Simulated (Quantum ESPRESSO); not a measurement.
# Unfolded bands of a ZnS–ZnSe alloy

An alloy of ZnS and ZnSe with 25 % of ZnSe (Zn₄SeS₃, 16 atoms in one periodic arrangement; its atoms are relaxed, its cell lies between those of the end members). It has the zinc-blende structure. The map gives the weight that the alloy's states hold at each wave vector k of the two-atom cell. For this picture levels are drawn 120 meV wide (full width at half height); bright means much weight. Calculated in Quantum ESPRESSO with the LDA functional (a plane-wave cutoff of 544 eV and 4 × 4 × 4 k-points). Zero is the highest filled state on the path.

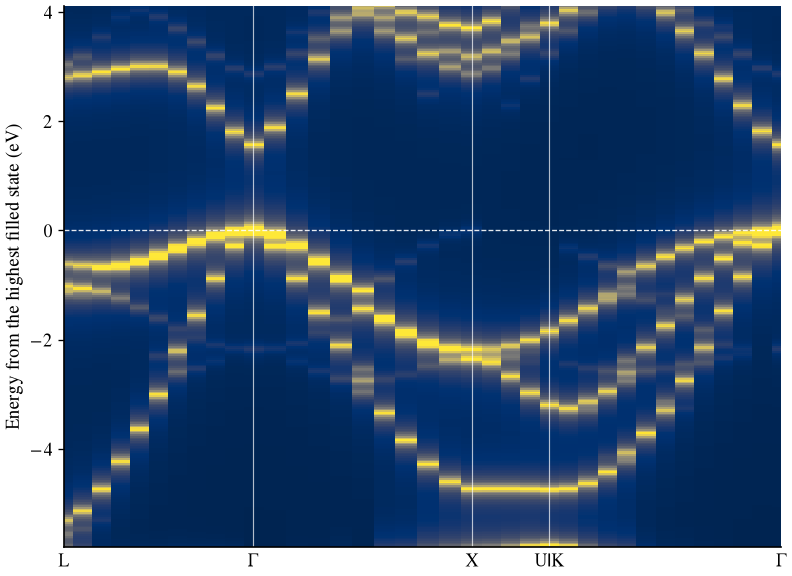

The table counts levels that hold over a fifth of a state; what lies within 0.08 eV is counted together and can hold more than one state. Of the labelled points, Γ has the lowest empty level, at 1.57 eV.

| point | highest filled level (eV) | small-cell states held | lowest empty level (eV) | small-cell states held  |
| --- | --- | --- | --- | --- |
| L | −0.62 | 0.75 | 2.80 | 0.75 |
| Γ | 0.00 | 2.94 | 1.57 | 0.97 |
| X | −2.17 | 0.99 | 2.87 | 0.32 |
| U | −1.85 | 0.96 | 3.79 | 0.90 |
| K | −1.85 | 0.96 | 3.79 | 0.90 |

One arrangement and one direction of each kind are shown; averaging over many would merge split levels into broadened bands. The functional's gaps are too small as a rule. Spin–orbit coupling is left out.

Measured cost of this study's runs, whether or not they are used above (Quantum ESPRESSO's pw.x, LDA, Zn4SeS3, 16 atoms, cutoff 544.2 eV), all on 8 MPI ranks of Arm Neoverse V2, shared host:

| run | k-mesh | wall time |
| --- | --- | --- |
| SCF | 4×4×4 | 88 s |
| bands at fixed density | – | 4.9 min |

Each time is that of one step. Some steps read the files of earlier runs, which need not all be listed here.

[This study's Quantum ESPRESSO runs used version 7.5.]
